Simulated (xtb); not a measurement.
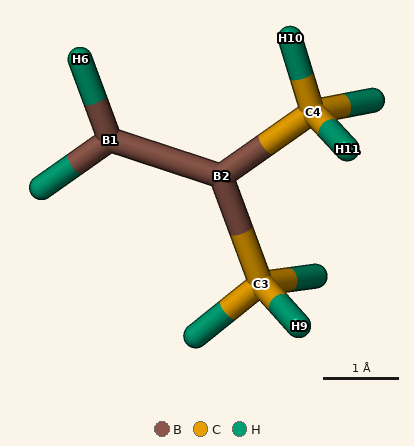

The structure (stick view, seen at a tilt; atoms are numbered from 1 in the order of the input). Bond lengths as drawn: B–B 1.59 Å, B–C 1.63 Å, B–H 1.22 Å and C–H 1.09 to 1.20 Å.

## Run report: C₂H₈B₂ (charge −1), calculation of the molecule and its ions

The run: calculation of the molecule and its ions of C₂H₈B₂, charge −1, multiplicity 2, SMILES [BH2-]B(C)C. Method and program: GFN2-xTB, GBSA solvent methanol (xtb 6.7.1).

## The input (input.xyz)
```
12

B     -0.55299     1.64186    -0.33693
B     -0.05337     0.15314    -0.11688
C      0.14735    -0.55885     1.34074
C      0.33261    -0.89025    -1.31443
H     -0.83917     2.42021     0.55693
H     -0.70606     2.17278    -1.42406
H     -0.51793    -1.42273     1.47497
H     -0.06767     0.18316     2.26343
H      1.16617    -0.94491     1.48057
H      0.19265    -0.46912    -2.31481
H      1.38023    -1.21743    -1.25728
H     -0.26677    -1.81003    -1.27514
```

Run as:
```bash
xtb input.xyz --gfn 2 -c -1 --uhf 1 --norestart --wbo --vipea --gbsa methanol --parallel 1 | tee xtb.out
```

## What the program printed
```
* xtb version 6.7.1
   ID    Z sym.   atoms
    1    5 B      1, 2
    2    6 C      3, 4
    3    1 H      5-12

           -------------------------------------------------
          |                Calculation Setup                |
           -------------------------------------------------

          program call               : xtb input.xyz --gfn 2 -c -1 --uhf 1 --norestart --wbo --vipea --gbsa methanol --parallel 1
          coordinate file            : input.xyz
          omp threads                :                     1

           -------------------------------------------------
          |                 G F N 2 - x T B                 |
           -------------------------------------------------

      * Hamiltonian:
        H0-scaling (s, p, d)           1.850000    2.230000    2.230000
        zeta-weighting                 0.500000
      * Dispersion:
        s8                             2.700000
        a1                             0.520000
        a2                             5.000000
        s9                             5.000000
      * Repulsion:
        kExp                           1.500000    1.000000
        rExp                           1.000000
      * Coulomb:
        alpha                          2.000000
        third order                    shell-resolved
        anisotropic                    true
        a3                             3.000000
        a5                             4.000000
        cn-shift                       1.200000
        cn-exp                         4.000000
        max-rad                        5.000000

      * Solvation model:               GBSA
        Solvent                        methanol
        Parameter file                 internal GFN2-xTB/GBSA
        Dielectric constant                3.2700E+01
        Reference state                gsolv [1 M gas/solution]
        Free energy shift                  3.3569E-03 Eh       2.1065E+00 kcal/mol
        Temperature                        2.9815E+02 K
        Density                            7.9200E-01 kg/L
        Solvent mass                       3.2040E+01 g/mol
        Interaction kernel             Still
        Born radius scaling (c1)           1.6087E+00
        Born radii integrator          GBOBC
        Born offset                        5.6550E-04 a0       1.0686E-03 AA
        H-bond correction              true
        Ion screening                  false
        Surface tension                    1.0000E-05 Eh       1.5569E+01 dyn/cm
        Grid points                               230 per atom

          ...................................................
          :                      SETUP                      :
          :.................................................:
          :  # basis functions                  24          :
          :  # atomic orbitals                  24          :
          :  # shells                           16          :
          :  # electrons                        23          :
          :  max. iterations                   250          :
          :  Hamiltonian                  GFN2-xTB          :
          :  restarted?                      false          :
          :  GBSA solvation                   true          :
          :  PC potential                    false          :
          :  electronic temp.          300.0000000     K    :
          :  accuracy                    1.0000000          :
          :  -> integral cutoff          0.2500000E+02      :
          :  -> integral neglect         0.1000000E-07      :
          :  -> SCF convergence          0.1000000E-05 Eh   :
          :  -> wf. convergence          0.1000000E-03 e    :
          :  Broyden damping             0.4000000          :
          :  net charge                         -1          :
          :  unpaired electrons                  1          :
          ...................................................

 iter      E             dE          RMSdq      gap      omega  full diag
   1    -11.0032135 -0.110032E+02  0.876E+00    3.84       0.0  T
   2    -11.1206911 -0.117478E+00  0.581E+00    3.96       1.0  T
   3    -11.0634173  0.572737E-01  0.294E+00    4.38       1.0  T
   4    -11.0906623 -0.272450E-01  0.224E+00    4.15       1.0  T
   5    -11.1486640 -0.580016E-01  0.380E-01    3.93       1.0  T
   6    -11.1491952 -0.531219E-03  0.136E-01    3.93       1.0  T
   7    -11.1492748 -0.796060E-04  0.296E-02    3.93       1.0  T
   8    -11.1492788 -0.398704E-05  0.151E-02    3.93       1.9  T
   9    -11.1492802 -0.138295E-05  0.657E-03    3.93       4.4  T
  10    -11.1492802 -0.581268E-07  0.271E-03    3.93      10.7  T
  11    -11.1492803 -0.375557E-07  0.112E-03    3.93      25.8  T
  12    -11.1492803 -0.598526E-08  0.293E-04    3.93      98.6  T
  13    -11.1492803 -0.283066E-09  0.139E-04    3.93     208.1  T

   *** convergence criteria satisfied after 13 iterations ***

         #    Occupation            Energy/Eh            Energy/eV
      -------------------------------------------------------------
         1        2.0000           -0.5272477             -14.3471
       ...           ...                  ...                  ...
         6        2.0000           -0.4145284             -11.2799
         7        2.0000           -0.4138073             -11.2603
         8        2.0000           -0.3941756             -10.7261
         9        2.0000           -0.3620262              -9.8512
        10        2.0000           -0.3346386              -9.1060
        11        2.0000           -0.2917839              -7.9398
        12        1.0000           -0.2049751              -5.5777 (HOMO)
        13                         -0.0606357              -1.6500 (LUMO)
        14                          0.0823671               2.2413
        15                          0.1503077               4.0901
        16                          0.2044896               5.5644
        17                          0.2238185               6.0904
       ...                                ...                  ...
        24                          0.6659322              18.1209
      -------------------------------------------------------------
                  HL-Gap            0.1443395 Eh            3.9277 eV
             Fermi-level           -0.1905925 Eh           -5.1863 eV

 SCC (total)                   0 d,  0 h,  0 min,  0.003 sec
 SCC setup                      ...        0 min,  0.000 sec (  5.792%)
 Dispersion                     ...        0 min,  0.000 sec (  0.948%)
 classical contributions        ...        0 min,  0.000 sec (  0.340%)
 integral evaluation            ...        0 min,  0.001 sec ( 16.359%)
 iterations                     ...        0 min,  0.002 sec ( 46.980%)
 molecular gradient             ...        0 min,  0.001 sec ( 28.094%)
 printout                       ...        0 min,  0.000 sec (  1.327%)

         :::::::::::::::::::::::::::::::::::::::::::::::::::::
         ::                     SUMMARY                     ::
         :::::::::::::::::::::::::::::::::::::::::::::::::::::
         :: total energy             -11.016942921410 Eh    ::
         :: total w/o Gsasa/hb       -11.006504048000 Eh    ::
         :: gradient norm              0.058765477416 Eh/a0 ::
         :: HOMO-LUMO gap              3.927676933814 eV    ::
         ::.................................................::
         :: SCC energy               -11.149271438174 Eh    ::
         :: -> isotropic ES            0.157989686752 Eh    ::
         :: -> anisotropic ES          0.024753536546 Eh    ::
         :: -> anisotropic XC          0.003690362108 Eh    ::
         :: -> dispersion             -0.007321428247 Eh    ::
         :: -> Gsolv                  -0.093032001386 Eh    ::
         ::    -> Gelec               -0.082593127976 Eh    ::
         ::    -> Gsasa               -0.008330994224 Eh    ::
         ::    -> Ghb                 -0.005464808709 Eh    ::
         ::    -> Gshift               0.003356929523 Eh    ::
         :: repulsion energy           0.132328516764 Eh    ::
         :: add. restraining           0.000000000000 Eh    ::
         :: total charge              -1.000000000000 e     ::
         :::::::::::::::::::::::::::::::::::::::::::::::::::::

           -------------------------------------------------
          |        vertical delta SCC IP calculation        |
           -------------------------------------------------

 iter      E             dE          RMSdq      gap      omega  full diag
   1    -10.8043608 -0.108044E+02  0.369E+00    2.36       0.0  T
   2    -10.8836770 -0.793162E-01  0.339E+00    1.82       1.0  T
   3    -10.8905424 -0.686547E-02  0.242E+00    1.91       1.0  T
   4    -10.8843079  0.623449E-02  0.762E-01    1.89       1.0  T
   5    -10.8910073 -0.669938E-02  0.178E-01    1.92       1.0  T
   6    -10.8911596 -0.152273E-03  0.611E-02    1.94       1.0  T
   7    -10.8911609 -0.133080E-05  0.842E-03    1.94       3.4  T
   8    -10.8911613 -0.389170E-06  0.423E-03    1.94       6.8  T
   9    -10.8911613 -0.188325E-07  0.949E-04    1.94      30.4  T
  10    -10.8911613 -0.202846E-08  0.562E-04    1.94      51.3  T
     SCC iter.                  ...        0 min,  0.001 sec
     gradient                   ...        0 min,  0.001 sec
------------------------------------------------------------------------
empirical IP shift (eV):    4.8455
delta SCC IP (eV):    2.1783
------------------------------------------------------------------------
           -------------------------------------------------
          |        vertical delta SCC EA calculation        |
           -------------------------------------------------

 iter      E             dE          RMSdq      gap      omega  full diag
   1    -10.9913051 -0.109913E+02  0.744E+00    4.02       0.0  T
   2    -11.2525889 -0.261284E+00  0.698E+00    3.96       1.0  T
   3    -11.2795872 -0.269982E-01  0.523E+00    3.86       1.0  T
   4    -11.1373395  0.142248E+00  0.452E+00    4.33       1.0  T
   5    -11.3005057 -0.163166E+00  0.807E-01    3.82       1.0  T
   6    -11.3013526 -0.846828E-03  0.295E-01    3.84       1.0  T
   7    -11.3009096  0.443009E-03  0.315E-01    3.84       1.0  T
   8    -11.3014899 -0.580392E-03  0.573E-02    3.84       1.0  T
   9    -11.3014937 -0.376910E-05  0.315E-02    3.84       1.0  T
  10    -11.3014987 -0.503095E-05  0.984E-03    3.84       2.9  T
  11    -11.3014991 -0.328313E-06  0.129E-03    3.84      22.3  T
  12    -11.3014991 -0.575491E-08  0.114E-03    3.84      25.3  T
  13    -11.3014991 -0.603325E-08  0.697E-05    3.84     414.1  T
  14    -11.3014991 -0.228439E-10  0.321E-05    3.84     900.2  T
     SCC iter.                  ...        0 min,  0.001 sec
     gradient                   ...        0 min,  0.001 sec
------------------------------------------------------------------------
empirical EA shift (eV):    4.8455
delta SCC EA (eV):   -0.7034
------------------------------------------------------------------------
           -------------------------------------------------
          |                Property Printout                |
           -------------------------------------------------

    * Orbital Energies and Occupations

         #    Occupation            Energy/Eh            Energy/eV
      -------------------------------------------------------------
         1        2.0000           -0.4977833             -13.5454
         2        2.0000           -0.4937957             -13.4369
         3        2.0000           -0.4001395             -10.8883
         4        2.0000           -0.3982644             -10.8373
         5        2.0000           -0.3895619             -10.6005
         6        2.0000           -0.3877105             -10.5501
         7        2.0000           -0.3809325             -10.3657
         8        2.0000           -0.3313139              -9.0155
         9        2.0000           -0.3268905              -8.8951
        10        2.0000           -0.2767594              -7.5310
        11        2.0000           -0.1987917              -5.4094
        12        2.0000           -0.1010255              -2.7490 (HOMO)
        13                          0.0401748               1.0932 (LUMO)
        14                          0.1079670               2.9379
        15                          0.2139498               5.8219
        16                          0.2303123               6.2671
        17                          0.2521347               6.8609
        18                          0.2657091               7.2303
        19                          0.2810393               7.6475
        20                          0.2955985               8.0436
        21                          0.3769248              10.2566
        22                          0.4378627              11.9148
        23                          0.5207711              14.1709
        24                          0.7656158              20.8335
      -------------------------------------------------------------
                  HL-Gap            0.1412003 Eh            3.8423 eV
             Fermi-level           -0.0304254 Eh           -0.8279 eV

     #   Z          covCN         q      C6AA      α(0)
     1   5 B        2.804     0.087    19.988     7.471
     2   5 B        2.752    -0.119    23.809     8.166
     3   6 C        3.622    -0.093    22.772     6.879
     4   6 C        3.660    -0.113    22.968     6.877
     5   1 H        0.916    -0.538   167.963    20.271
     6   1 H        0.915    -0.537   165.591    20.127
     7   1 H        0.923    -0.100     5.559     3.687
     8   1 H        0.885    -0.164     8.489     4.561
     9   1 H        0.923    -0.099     5.518     3.674
    10   1 H        0.924    -0.110     5.936     3.810
    11   1 H        0.923    -0.107     5.823     3.774
    12   1 H        0.923    -0.107     5.801     3.767

 Mol. C6AA /au·bohr⁶  :       3546.904679
 Mol. C8AA /au·bohr⁸  :      63315.811793
 Mol. α(0) /au        :         93.062047

Wiberg/Mayer (AO) data.
largest (>0.10) Wiberg bond orders for each atom

 ---------------------------------------------------------------------------
     #   Z sym  total        # sym  WBO       # sym  WBO       # sym  WBO
 ---------------------------------------------------------------------------
     1   5 B    3.403 --     2 B    1.933     6 H    0.704     5 H    0.702
     2   5 B    3.611 --     1 B    1.933     4 C    0.838     3 C    0.829
     3   6 C    3.765 --     9 H    0.977     7 H    0.976     8 H    0.964
                             2 B    0.829
     4   6 C    3.791 --    10 H    0.982    12 H    0.975    11 H    0.975
                             2 B    0.838
     5   1 H    0.710 --     1 B    0.702
     6   1 H    0.712 --     1 B    0.704
     7   1 H    0.990 --     3 C    0.976
     8   1 H    0.973 --     3 C    0.964
     9   1 H    0.990 --     3 C    0.977
    10   1 H    0.988 --     4 C    0.982
    11   1 H    0.989 --     4 C    0.975
    12   1 H    0.989 --     4 C    0.975
 ---------------------------------------------------------------------------

Topologies differ in total number of bonds
Writing topology from bond orders to xtbtopo.mol

molecular dipole:
                 x           y           z       tot (Debye)
 q only:        1.028      -3.041       0.629
   full:        1.100      -3.263       0.691       8.926
molecular quadrupole (traceless):
                xx          xy          yy          xz          yz          zz
 q only:       14.630      11.006     -14.226      -0.597       3.085      -0.404
  q+dip:       11.017       8.362     -10.869      -0.582       2.688      -0.148
   full:       11.023       8.742     -11.887      -0.692       2.930       0.864

           -------------------------------------------------
          | TOTAL ENERGY              -11.169161737491 Eh   |
          | GRADIENT NORM               0.139786246394 Eh/α |
          | HOMO-LUMO GAP               3.842254925460 eV   |
           -------------------------------------------------

------------------------------------------------------------------------
------------------------------------------------------------------------
 total:
 *  cpu-time:     0 d,  0 h,  0 min,  0.014 sec
 * ratio c/w:     1.000 speedup
 SCF:
 *  cpu-time:     0 d,  0 h,  0 min,  0.009 sec
 * ratio c/w:     1.000 speedup
```

## Standard error
```
normal termination of xtb
```

## Summary

```csv
quantity,value
outcome,converged
electrons treated,23
total energy,−11.016943 hartree
dispersion energy,−0.007321 hartree
solvation energy,−0.093032 hartree
basis functions,24
hardware,"1 thread of Intel Xeon (Granite Rapids), 128 GiB of memory available, shared host"
peak memory,0.07 GiB
```
